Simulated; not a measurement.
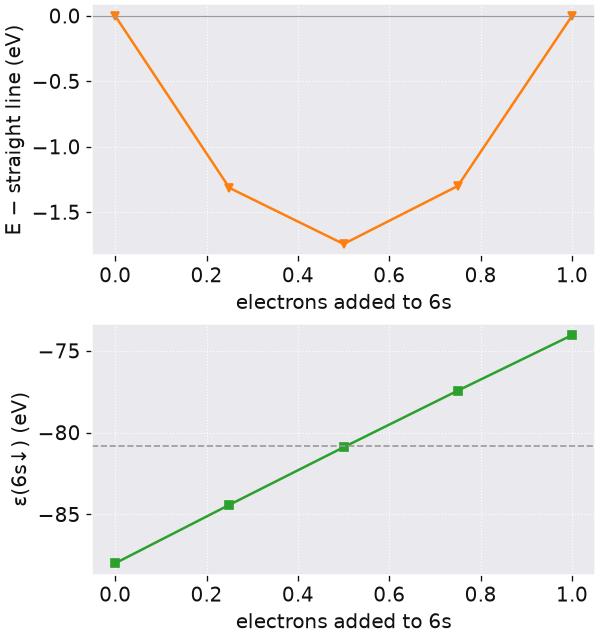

Theory: scalar-relativistic Kohn-Sham, PBE, spin-polarised, spherical densities, finite nucleus (computed with the in-house radial solver). The occupation of the 6s shell is varied from Fm³⁺ ([Xe] 4f14 5d10 5f12 6s1 6p6 (high spin)) to Fm²⁺ ([Rn] 5f12 (high spin)), with spherical fractional occupations. The plot shows the total energy less the straight line between the end points, and the eigenvalue of 6s↓ (the dashed line is minus the energy to take the whole electron out).

**Describe the curve.**

The curve is convex (below the straight line), with the largest deviation among the points computed, −1.74 eV, at 0.5. The end points differ by 80.8 eV, the energy to take the electron out. The eigenvalue, which is the slope of the energy (Janak's theorem), moves from −88.0 eV at 0 to −74.0 eV at 1; for a straight line it would stay constant, and a parabola would sag by an eighth of this change, scaled to a whole electron, 1.74 eV. Convexity is the delocalisation error: fractional charges are too low in energy. The shell lies under occupied ones, so the straight line is a guide here rather than an exact condition.

Cost: 5 timed runs behind this took 0.45 to 0.46 s of wall time each (median 0.45 s), on one thread (processor not recorded).
